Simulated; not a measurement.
CH$_{6}$AlF: molecular dynamics (part 1 of 4)

The run: molecular dynamics of CH$_{6}$AlF. Method and program: RKS PBE/def2-SVP.

It belongs to a series of runs on one base structure; here: dynamics from the highest image of the converged band. Figures and captions count atoms from 1; the log counts them from 0 in places.

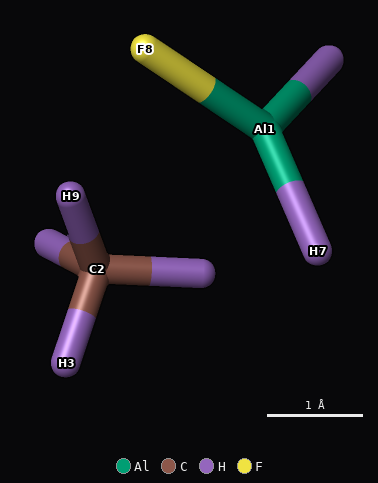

*The input geometry (stick view, seen at a tilt; atoms are numbered from 1 in the order of the input). Sticks mark near contacts.*

Bond lengths as drawn: Al–F 1.69 Å, Al–H 1.59 Å and C–H 1.10 to 1.11 Å.

The input:
```yaml
crystal:
  periodic: [false, false, false]
  atoms:
    - { symbol: Al, position_ang: [0.017126, -0.482965, -0.244341] }
    - { symbol: C, position_ang: [-0.100888, -0.185494, 2.483161] }
    - { symbol: H, position_ang: [-1.07768, -0.011783, 2.969131] }
    - { symbol: H, position_ang: [0.707261, -0.264208, 3.233207] }
    - { symbol: H, position_ang: [0.128345, 0.686781, 1.834528] }
    - { symbol: H, position_ang: [1.481769, 0.126028, -0.390754] }
    - { symbol: H, position_ang: [-1.352898, 0.295771, -0.474419] }
    - { symbol: F, position_ang: [-0.085598, -2.170769, -0.132197] }
    - { symbol: H, position_ang: [-0.147836, -1.153063, 1.936884] }
basis:
  gaussian: { orbitals: def2-SVP }
hamiltonian:
  xc: pbe
md:
  timestep: 0.5
  n_steps: 200
  ensemble: nve
  temperature: 100.0
  initial_velocities: maxwell_boltzmann
  seed: 6424
```

Machine: 1 thread of Arm Neoverse V1, 24 GiB of memory available, shared host.

Launched with:
```bash
dft run input.yaml --threads 1 --pin off --max-ram 2048MiB --backend cpu --events-out ev --progress --plain --runs-dir out
```

What the program printed:
```
Engine: dft, aarch64-unknown-linux-gnu
Functional definition: PBE
  parameter kappa = 0.804
  parameter beta = 0.06672455060314922
  exchange = pbe_x(kappa = kappa, mu = beta*pi^2/3)
  correlation = pbe_c(beta = beta)
847 factors; their error is unknown
mean field evaluation 1: about -10429.7108 eV, gradient 5.7e1 eV
mean field evaluation 2: about -10416.0625 eV, gradient 1.0e2 eV
mean field evaluation 4: about -10436.8217 eV, gradient 5.0e0 eV
mean field evaluation 8: about -10436.8781 eV, gradient 3.3e-2 eV
mean field evaluation 16: about -10436.8405 eV, gradient 2.0e-5 eV
mean field -10436.84051353 eV, -383.5468145275 hartree, gradient 2.0e-5 eV, S^2 0.000000; 0 other end points of the search recorded, 0 dependent functions left out
the calculation of the forces begins
reference -10436.84055540 eV, -383.5468160663 hartree; 17, 17 occupied and 59, 59 virtual orbitals, 847 factors
md step     0: t =     0.00 fs  T =   100.0 K  F+E_penalty+E_count = -10436.84051353 eV  E_kin = 0.090482 eV  conserved = -10436.75003153 eV  (24 SCF iters)
these checks for a lower state are left out or cut short: starts, cluster_reference, orbital_swaps, neighbouring_geometries, increment
847 factors; their error is unknown
mean field -10436.83655230 eV, -383.5466689553 hartree, gradient 1.6e-5 eV, S^2 0.000000; 0 other end points of the search recorded, 0 dependent functions left out
the calculation of the forces begins
reference -10436.83659417 eV, -383.5466704940 hartree; 17, 17 occupied and 59, 59 virtual orbitals, 847 factors
md step     1: t =     0.50 fs  T =    95.7 K  F+E_penalty+E_count = -10436.83655230 eV  E_kin = 0.086613 eV  conserved = -10436.74993943 eV  (28 SCF iters)
[... from here on the SCF iterations and repeated set-up lines of each step are left out, up to the last step ...]
md step     2: t =     1.00 fs  T =    84.3 K  F+E_penalty+E_count = -10436.82603011 eV  E_kin = 0.076294 eV  conserved = -10436.74973583 eV  (28 SCF iters)
md step     3: t =     1.50 fs  T =    69.2 K  F+E_penalty+E_count = -10436.81208428 eV  E_kin = 0.062597 eV  conserved = -10436.74948691 eV  (28 SCF iters)
md step     4: t =     2.00 fs  T =    54.5 K  F+E_penalty+E_count = -10436.79859651 eV  E_kin = 0.049332 eV  conserved = -10436.74926475 eV  (27 SCF iters)
md step     5: t =     2.50 fs  T =    44.1 K  F+E_penalty+E_count = -10436.78905252 eV  E_kin = 0.039924 eV  conserved = -10436.74912857 eV  (20 SCF iters)
md step     6: t =     3.00 fs  T =    40.3 K  F+E_penalty+E_count = -10436.78559974 eV  E_kin = 0.036489 eV  conserved = -10436.74911036 eV  (20 SCF iters)
md step     7: t =     3.50 fs  T =    43.5 K  F+E_penalty+E_count = -10436.78853251 eV  E_kin = 0.039324 eV  conserved = -10436.74920893 eV  (20 SCF iters)
md step     8: t =     4.00 fs  T =    51.8 K  F+E_penalty+E_count = -10436.79630363 eV  E_kin = 0.046910 eV  conserved = -10436.74939330 eV  (28 SCF iters)
md step     9: t =     4.50 fs  T =    62.3 K  F+E_penalty+E_count = -10436.80601427 eV  E_kin = 0.056402 eV  conserved = -10436.74961259 eV  (27 SCF iters)
md step    10: t =     5.00 fs  T =    71.2 K  F+E_penalty+E_count = -10436.81422752 eV  E_kin = 0.064420 eV  conserved = -10436.74980794 eV  (28 SCF iters)
md step    11: t =     5.50 fs  T =    75.1 K  F+E_penalty+E_count = -10436.81791352 eV  E_kin = 0.067990 eV  conserved = -10436.74992351 eV  (27 SCF iters)
md step    12: t =     6.00 fs  T =    72.3 K  F+E_penalty+E_count = -10436.81533771 eV  E_kin = 0.065419 eV  conserved = -10436.74991830 eV  (28 SCF iters)
md step    13: t =     6.50 fs  T =    62.9 K  F+E_penalty+E_count = -10436.80669361 eV  E_kin = 0.056913 eV  conserved = -10436.74978035 eV  (28 SCF iters)
md step    14: t =     7.00 fs  T =    49.4 K  F+E_penalty+E_count = -10436.79425498 eV  E_kin = 0.044714 eV  conserved = -10436.74954069 eV  (28 SCF iters)
md step    15: t =     7.50 fs  T =    36.0 K  F+E_penalty+E_count = -10436.78185021 eV  E_kin = 0.032575 eV  conserved = -10436.74927567 eV  (27 SCF iters)
md step    16: t =     8.00 fs  T =    27.1 K  F+E_penalty+E_count = -10436.77364912 eV  E_kin = 0.024563 eV  conserved = -10436.74908635 eV  (27 SCF iters)
md step    17: t =     8.50 fs  T =    26.0 K  F+E_penalty+E_count = -10436.77260055 eV  E_kin = 0.023545 eV  conserved = -10436.74905531 eV  (21 SCF iters)
md step    18: t =     9.00 fs  T =    33.1 K  F+E_penalty+E_count = -10436.77917765 eV  E_kin = 0.029975 eV  conserved = -10436.74920265 eV  (24 SCF iters)
md step    19: t =     9.50 fs  T =    46.0 K  F+E_penalty+E_count = -10436.79108263 eV  E_kin = 0.041611 eV  conserved = -10436.74947130 eV  (27 SCF iters)
md step    20: t =    10.00 fs  T =    60.1 K  F+E_penalty+E_count = -10436.80412210 eV  E_kin = 0.054368 eV  conserved = -10436.74975421 eV  (27 SCF iters)
md step    21: t =    10.50 fs  T =    70.6 K  F+E_penalty+E_count = -10436.81384769 eV  E_kin = 0.063902 eV  conserved = -10436.74994547 eV  (28 SCF iters)
md step    22: t =    11.00 fs  T =    74.3 K  F+E_penalty+E_count = -10436.81719510 eV  E_kin = 0.067211 eV  conserved = -10436.74998428 eV  (27 SCF iters)
md step    23: t =    11.50 fs  T =    70.3 K  F+E_penalty+E_count = -10436.81344905 eV  E_kin = 0.063577 eV  conserved = -10436.74987157 eV  (28 SCF iters)
md step    24: t =    12.00 fs  T =    60.3 K  F+E_penalty+E_count = -10436.80426113 eV  E_kin = 0.054602 eV  conserved = -10436.74965962 eV  (27 SCF iters)
md step    25: t =    12.50 fs  T =    48.0 K  F+E_penalty+E_count = -10436.79286285 eV  E_kin = 0.043437 eV  conserved = -10436.74942569 eV  (28 SCF iters)
md step    26: t =    13.00 fs  T =    37.2 K  F+E_penalty+E_count = -10436.78287287 eV  E_kin = 0.033630 eV  conserved = -10436.74924250 eV  (27 SCF iters)
md step    27: t =    13.50 fs  T =    30.9 K  F+E_penalty+E_count = -10436.77715611 eV  E_kin = 0.028000 eV  conserved = -10436.74915601 eV  (21 SCF iters)
md step    28: t =    14.00 fs  T =    30.8 K  F+E_penalty+E_count = -10436.77708572 eV  E_kin = 0.027909 eV  conserved = -10436.74917698 eV  (21 SCF iters)
md step    29: t =    14.50 fs  T =    36.5 K  F+E_penalty+E_count = -10436.78235009 eV  E_kin = 0.033064 eV  conserved = -10436.74928634 eV  (21 SCF iters)
md step    30: t =    15.00 fs  T =    46.2 K  F+E_penalty+E_count = -10436.79123451 eV  E_kin = 0.041787 eV  conserved = -10436.74944797 eV  (28 SCF iters)
md step    31: t =    15.50 fs  T =    57.0 K  F+E_penalty+E_count = -10436.80118879 eV  E_kin = 0.051568 eV  conserved = -10436.74962045 eV  (28 SCF iters)
md step    32: t =    16.00 fs  T =    66.0 K  F+E_penalty+E_count = -10436.80949687 eV  E_kin = 0.059733 eV  conserved = -10436.74976349 eV  (27 SCF iters)
md step    33: t =    16.50 fs  T =    70.8 K  F+E_penalty+E_count = -10436.81393442 eV  E_kin = 0.064093 eV  conserved = -10436.74984121 eV  (27 SCF iters)
md step    34: t =    17.00 fs  T =    70.2 K  F+E_penalty+E_count = -10436.81334635 eV  E_kin = 0.063519 eV  conserved = -10436.74982701 eV  (28 SCF iters)
md step    35: t =    17.50 fs  T =    64.5 K  F+E_penalty+E_count = -10436.80805337 eV  E_kin = 0.058340 eV  conserved = -10436.74971371 eV  (28 SCF iters)
md step    36: t =    18.00 fs  T =    55.7 K  F+E_penalty+E_count = -10436.79993193 eV  E_kin = 0.050407 eV  conserved = -10436.74952537 eV  (28 SCF iters)
md step    37: t =    18.50 fs  T =    47.2 K  F+E_penalty+E_count = -10436.79200066 eV  E_kin = 0.042680 eV  conserved = -10436.74932103 eV  (24 SCF iters)
md step    38: t =    19.00 fs  T =    42.3 K  F+E_penalty+E_count = -10436.78747846 eV  E_kin = 0.038298 eV  conserved = -10436.74918016 eV  (28 SCF iters)
md step    39: t =    19.50 fs  T =    43.5 K  F+E_penalty+E_count = -10436.78855785 eV  E_kin = 0.039389 eV  conserved = -10436.74916844 eV  (28 SCF iters)
md step    40: t =    20.00 fs  T =    51.0 K  F+E_penalty+E_count = -10436.79541280 eV  E_kin = 0.046112 eV  conserved = -10436.74930108 eV  (28 SCF iters)
md step    41: t =    20.50 fs  T =    62.4 K  F+E_penalty+E_count = -10436.80598458 eV  E_kin = 0.056456 eV  conserved = -10436.74952841 eV  (27 SCF iters)
md step    42: t =    21.00 fs  T =    74.0 K  F+E_penalty+E_count = -10436.81674881 eV  E_kin = 0.066991 eV  conserved = -10436.74975744 eV  (27 SCF iters)
md step    43: t =    21.50 fs  T =    82.0 K  F+E_penalty+E_count = -10436.82413672 eV  E_kin = 0.074239 eV  conserved = -10436.74989729 eV  (27 SCF iters)
md step    44: t =    22.00 fs  T =    84.0 K  F+E_penalty+E_count = -10436.82593020 eV  E_kin = 0.076029 eV  conserved = -10436.74990080 eV  (27 SCF iters)
md step    45: t =    22.50 fs  T =    79.8 K  F+E_penalty+E_count = -10436.82199992 eV  E_kin = 0.072219 eV  conserved = -10436.74978059 eV  (28 SCF iters)
md step    46: t =    23.00 fs  T =    71.3 K  F+E_penalty+E_count = -10436.81413395 eV  E_kin = 0.064538 eV  conserved = -10436.74959561 eV  (28 SCF iters)
md step    47: t =    23.50 fs  T =    61.6 K  F+E_penalty+E_count = -10436.80515079 eV  E_kin = 0.055732 eV  conserved = -10436.74941903 eV  (28 SCF iters)
md step    48: t =    24.00 fs  T =    53.6 K  F+E_penalty+E_count = -10436.79777660 eV  E_kin = 0.048470 eV  conserved = -10436.74930623 eV  (27 SCF iters)
md step    49: t =    24.50 fs  T =    49.2 K  F+E_penalty+E_count = -10436.79377787 eV  E_kin = 0.044500 eV  conserved = -10436.74927745 eV  (28 SCF iters)
md step    50: t =    25.00 fs  T =    49.0 K  F+E_penalty+E_count = -10436.79362018 eV  E_kin = 0.044299 eV  conserved = -10436.74932097 eV  (27 SCF iters)
md step    51: t =    25.50 fs  T =    52.2 K  F+E_penalty+E_count = -10436.79662227 eV  E_kin = 0.047213 eV  conserved = -10436.74940892 eV  (27 SCF iters)
md step    52: t =    26.00 fs  T =    57.3 K  F+E_penalty+E_count = -10436.80137870 eV  E_kin = 0.051866 eV  conserved = -10436.74951280 eV  (28 SCF iters)
md step    53: t =    26.50 fs  T =    62.6 K  F+E_penalty+E_count = -10436.80621610 eV  E_kin = 0.056606 eV  conserved = -10436.74961044 eV  (27 SCF iters)
md step    54: t =    27.00 fs  T =    66.2 K  F+E_penalty+E_count = -10436.80956682 eV  E_kin = 0.059882 eV  conserved = -10436.74968440 eV  (27 SCF iters)
md step    55: t =    27.50 fs  T =    66.9 K  F+E_penalty+E_count = -10436.81026578 eV  E_kin = 0.060546 eV  conserved = -10436.74971949 eV  (25 SCF iters)
md step    56: t =    28.00 fs  T =    64.2 K  F+E_penalty+E_count = -10436.80780695 eV  E_kin = 0.058105 eV  conserved = -10436.74970156 eV  (27 SCF iters)
md step    57: t =    28.50 fs  T =    58.5 K  F+E_penalty+E_count = -10436.80255113 eV  E_kin = 0.052926 eV  conserved = -10436.74962523 eV  (28 SCF iters)
md step    58: t =    29.00 fs  T =    51.1 K  F+E_penalty+E_count = -10436.79578098 eV  E_kin = 0.046277 eV  conserved = -10436.74950349 eV  (27 SCF iters)
md step    59: t =    29.50 fs  T =    44.3 K  F+E_penalty+E_count = -10436.78946490 eV  E_kin = 0.040092 eV  conserved = -10436.74937322 eV  (28 SCF iters)
md step    60: t =    30.00 fs  T =    40.2 K  F+E_penalty+E_count = -10436.78566403 eV  E_kin = 0.036377 eV  conserved = -10436.74928733 eV  (28 SCF iters)
md step    61: t =    30.50 fs  T =    40.3 K  F+E_penalty+E_count = -10436.78571707 eV  E_kin = 0.036426 eV  conserved = -10436.74929135 eV  (27 SCF iters)
md step    62: t =    31.00 fs  T =    44.4 K  F+E_penalty+E_count = -10436.78956069 eV  E_kin = 0.040166 eV  conserved = -10436.74939491 eV  (27 SCF iters)
md step    63: t =    31.50 fs  T =    50.9 K  F+E_penalty+E_count = -10436.79560439 eV  E_kin = 0.046046 eV  conserved = -10436.74955830 eV  (28 SCF iters)
md step    64: t =    32.00 fs  T =    57.1 K  F+E_penalty+E_count = -10436.80134595 eV  E_kin = 0.051638 eV  conserved = -10436.74970825 eV  (27 SCF iters)
md step    65: t =    32.50 fs  T =    60.5 K  F+E_penalty+E_count = -10436.80448158 eV  E_kin = 0.054705 eV  conserved = -10436.74977690 eV  (27 SCF iters)
md step    66: t =    33.00 fs  T =    59.9 K  F+E_penalty+E_count = -10436.80393111 eV  E_kin = 0.054192 eV  conserved = -10436.74973912 eV  (28 SCF iters)
md step    67: t =    33.50 fs  T =    55.9 K  F+E_penalty+E_count = -10436.80022342 eV  E_kin = 0.050599 eV  conserved = -10436.74962400 eV  (28 SCF iters)
md step    68: t =    34.00 fs  T =    50.4 K  F+E_penalty+E_count = -10436.79506936 eV  E_kin = 0.045575 eV  conserved = -10436.74949398 eV  (28 SCF iters)
md step    69: t =    34.50 fs  T =    45.3 K  F+E_penalty+E_count = -10436.79042918 eV  E_kin = 0.041023 eV  conserved = -10436.74940665 eV  (28 SCF iters)
md step    70: t =    35.00 fs  T =    42.3 K  F+E_penalty+E_count = -10436.78763827 eV  E_kin = 0.038253 eV  conserved = -10436.74938555 eV  (28 SCF iters)
md step    71: t =    35.50 fs  T =    41.6 K  F+E_penalty+E_count = -10436.78703058 eV  E_kin = 0.037614 eV  conserved = -10436.74941688 eV  (28 SCF iters)
md step    72: t =    36.00 fs  T =    42.7 K  F+E_penalty+E_count = -10436.78812158 eV  E_kin = 0.038653 eV  conserved = -10436.74946861 eV  (28 SCF iters)
md step    73: t =    36.50 fs  T =    44.8 K  F+E_penalty+E_count = -10436.79008183 eV  E_kin = 0.040568 eV  conserved = -10436.74951370 eV  (28 SCF iters)
md step    74: t =    37.00 fs  T =    47.1 K  F+E_penalty+E_count = -10436.79215971 eV  E_kin = 0.042619 eV  conserved = -10436.74954054 eV  (25 SCF iters)
md step    75: t =    37.50 fs  T =    49.0 K  F+E_penalty+E_count = -10436.79387699 eV  E_kin = 0.044325 eV  conserved = -10436.74955179 eV  (28 SCF iters)
md step    76: t =    38.00 fs  T =    50.2 K  F+E_penalty+E_count = -10436.79501726 eV  E_kin = 0.045463 eV  conserved = -10436.74955389 eV  (28 SCF iters)
md step    77: t =    38.50 fs  T =    50.8 K  F+E_penalty+E_count = -10436.79554377 eV  E_kin = 0.045994 eV  conserved = -10436.74954955 eV  (27 SCF iters)
md step    78: t =    39.00 fs  T =    50.9 K  F+E_penalty+E_count = -10436.79555894 eV  E_kin = 0.046023 eV  conserved = -10436.74953619 eV  (27 SCF iters)
md step    79: t =    39.50 fs  T =    50.6 K  F+E_penalty+E_count = -10436.79533079 eV  E_kin = 0.045820 eV  conserved = -10436.74951054 eV  (28 SCF iters)
md step    80: t =    40.00 fs  T =    50.7 K  F+E_penalty+E_count = -10436.79532161 eV  E_kin = 0.045846 eV  conserved = -10436.74947594 eV  (28 SCF iters)
md step    81: t =    40.50 fs  T =    51.6 K  F+E_penalty+E_count = -10436.79611562 eV  E_kin = 0.046669 eV  conserved = -10436.74944692 eV  (28 SCF iters)
md step    82: t =    41.00 fs  T =    53.9 K  F+E_penalty+E_count = -10436.79818565 eV  E_kin = 0.048740 eV  conserved = -10436.74944561 eV  (28 SCF iters)
md step    83: t =    41.50 fs  T =    57.6 K  F+E_penalty+E_count = -10436.80156204 eV  E_kin = 0.052074 eV  conserved = -10436.74948826 eV  (28 SCF iters)
md step    84: t =    42.00 fs  T =    61.9 K  F+E_penalty+E_count = -10436.80560532 eV  E_kin = 0.056036 eV  conserved = -10436.74956884 eV  (28 SCF iters)
md step    85: t =    42.50 fs  T =    65.7 K  F+E_penalty+E_count = -10436.80911820 eV  E_kin = 0.059465 eV  conserved = -10436.74965332 eV  (28 SCF iters)
md step    86: t =    43.00 fs  T =    67.6 K  F+E_penalty+E_count = -10436.81086592 eV  E_kin = 0.061171 eV  conserved = -10436.74969486 eV  (28 SCF iters)
md step    87: t =    43.50 fs  T =    67.0 K  F+E_penalty+E_count = -10436.81026950 eV  E_kin = 0.060605 eV  conserved = -10436.74966439 eV  (28 SCF iters)
md step    88: t =    44.00 fs  T =    64.4 K  F+E_penalty+E_count = -10436.80782158 eV  E_kin = 0.058247 eV  conserved = -10436.74957492 eV  (29 SCF iters)
md step    89: t =    44.50 fs  T =    61.2 K  F+E_penalty+E_count = -10436.80487899 eV  E_kin = 0.055402 eV  conserved = -10436.74947748 eV  (28 SCF iters)
md step    90: t =    45.00 fs  T =    59.1 K  F+E_penalty+E_count = -10436.80289893 eV  E_kin = 0.053471 eV  conserved = -10436.74942833 eV  (28 SCF iters)
md step    91: t =    45.50 fs  T =    58.7 K  F+E_penalty+E_count = -10436.80260305 eV  E_kin = 0.053152 eV  conserved = -10436.74945114 eV  (28 SCF iters)
md step    92: t =    46.00 fs  T =    59.8 K  F+E_penalty+E_count = -10436.80362000 eV  E_kin = 0.054096 eV  conserved = -10436.74952422 eV  (25 SCF iters)
md step    93: t =    46.50 fs  T =    61.0 K  F+E_penalty+E_count = -10436.80479969 eV  E_kin = 0.055200 eV  conserved = -10436.74959985 eV  (28 SCF iters)
md step    94: t =    47.00 fs  T =    61.1 K  F+E_penalty+E_count = -10436.80492519 eV  E_kin = 0.055288 eV  conserved = -10436.74963671 eV  (28 SCF iters)
md step    95: t =    47.50 fs  T =    59.4 K  F+E_penalty+E_count = -10436.80334794 eV  E_kin = 0.053727 eV  conserved = -10436.74962063 eV  (28 SCF iters)
md step    96: t =    48.00 fs  T =    56.0 K  F+E_penalty+E_count = -10436.80022785 eV  E_kin = 0.050663 eV  conserved = -10436.74956450 eV  (28 SCF iters)
md step    97: t =    48.50 fs  T =    51.8 K  F+E_penalty+E_count = -10436.79636195 eV  E_kin = 0.046867 eV  conserved = -10436.74949494 eV  (27 SCF iters)
md step    98: t =    49.00 fs  T =    47.9 K  F+E_penalty+E_count = -10436.79279183 eV  E_kin = 0.043355 eV  conserved = -10436.74943713 eV  (28 SCF iters)
md step    99: t =    49.50 fs  T =    45.3 K  F+E_penalty+E_count = -10436.79041582 eV  E_kin = 0.041010 eV  conserved = -10436.74940588 eV  (27 SCF iters)
md step   100: t =    50.00 fs  T =    44.6 K  F+E_penalty+E_count = -10436.78974949 eV  E_kin = 0.040346 eV  conserved = -10436.74940373 eV  (28 SCF iters)
md step   101: t =    50.50 fs  T =    45.8 K  F+E_penalty+E_count = -10436.79086865 eV  E_kin = 0.041444 eV  conserved = -10436.74942497 eV  (27 SCF iters)
md step   102: t =    51.00 fs  T =    48.7 K  F+E_penalty+E_count = -10436.79348210 eV  E_kin = 0.044020 eV  conserved = -10436.74946179 eV  (28 SCF iters)
md step   103: t =    51.50 fs  T =    52.5 K  F+E_penalty+E_count = -10436.79704214 eV  E_kin = 0.047532 eV  conserved = -10436.74950968 eV  (28 SCF iters)
md step   104: t =    52.00 fs  T =    56.6 K  F+E_penalty+E_count = -10436.80081817 eV  E_kin = 0.051251 eV  conserved = -10436.74956723 eV  (27 SCF iters)
md step   105: t =    52.50 fs  T =    60.0 K  F+E_penalty+E_count = -10436.80393598 eV  E_kin = 0.054306 eV  conserved = -10436.74962958 eV  (27 SCF iters)
md step   106: t =    53.00 fs  T =    61.7 K  F+E_penalty+E_count = -10436.80547708 eV  E_kin = 0.055797 eV  conserved = -10436.74967994 eV  (27 SCF iters)
md step   107: t =    53.50 fs  T =    60.9 K  F+E_penalty+E_count = -10436.80474989 eV  E_kin = 0.055060 eV  conserved = -10436.74968987 eV  (27 SCF iters)
```

The PBE/def2-SVP dynamics run behind this (9 atoms in its input) took 6.2 min (wall time) on one thread of Arm Neoverse V1. The machine was shared, and the program was a development build.
